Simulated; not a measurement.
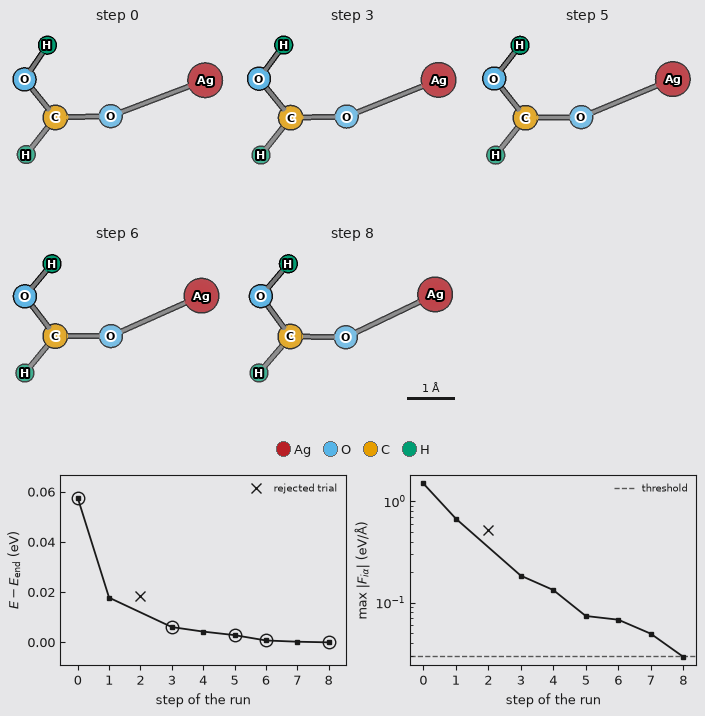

Frames of a relaxation of CH₂AgO₂ (charge +1) (coarse preliminary run), marked on the history of the run. A ball-and-stick model, seen from a free direction.

All numbers below come from an electronic-structure code, RKS PBE-D4/def2-SVP. (force threshold 0.03 eV/Å; at most 250 steps)

### What happens along the run?

The Ag atom moves most after the best rigid fit: 0.16 Å. By element the largest moves are Ag 0.16 Å, H 0.14 Å, O 0.09 Å, C 0.02 Å. Near-neighbour distances that change, for instance: Ag–O 2.197 → 2.161 Å, C–O 1.278 → 1.307 Å, C–O 1.223 → 1.239 Å, C–H 1.102 → 1.114 Å. Bond angles that change, for instance: Ag–O–C 157.1° → 148.0°, C–O–H 116.9° → 112.2°. The energy falls by 0.058 eV in 7 accepted moves (8 points after the start). Largest force component: 1.5 eV/Å at the start, 0.029 eV/Å at the end. The line search rejected the trial step at point 2 of the run, counted from 0. From step 0 to 3: the Ag atom moves most (0.04 Å), energy −0.051 eV. From step 3 to 5: an H atom moves most (0.03 Å), energy −0.003 eV. From step 5 to 6: the Ag atom moves most (0.05 Å), energy −0.002 eV. From step 6 to 8: the Ag atom moves most (0.05 Å), energy −0.001 eV.

Time and hardware: the run behind this (6 atoms in its input) took 4.1 s of wall time on 4 threads of AMD EPYC 9R45. Command: `dft run in.yaml --threads 4 --pin off --events-out ev --progress --plain --max-ram 9574MiB`. The host was shared, and the program was a development build.
